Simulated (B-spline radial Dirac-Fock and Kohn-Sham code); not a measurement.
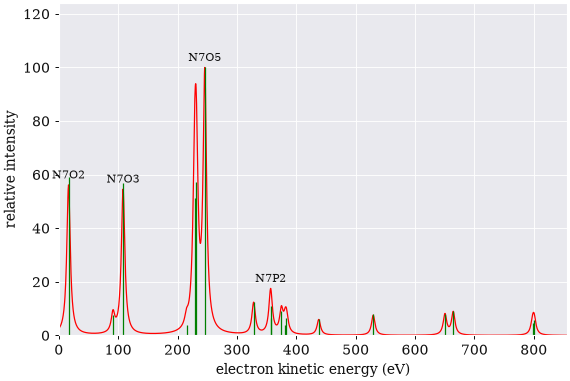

Fig. 1. Auger and Coster–Kronig groups that fill an N5 (4d5/2) hole, broadened by 7.0 eV full width. Kinetic energies count from the vacuum level; very weak lines are left out. The figure is for Es⁴⁺ ([Rn] 5f9), inside a Watson sphere of charge −4 and radius 1.6 Å that stands in for a crystal. The calculation used independent-particle Coulomb rates on relativistic LDA orbitals, configuration-average energies from Dirac–Fock (a B-spline radial code). Widths ruled by Coster–Kronig decay come out up to twice the measured ones in this model.

Summarise the result.

The strongest group is N5-N7O5 at 245.9 eV (22 % of the non-radiative width), followed by N5-N7O2 at 16.38 eV (13 %), N5-N7O4 at 231.7 eV (13 %), N5-N7O3 at 108.3 eV (13 %). The lines shown span 16.38 eV to 800.7 eV.
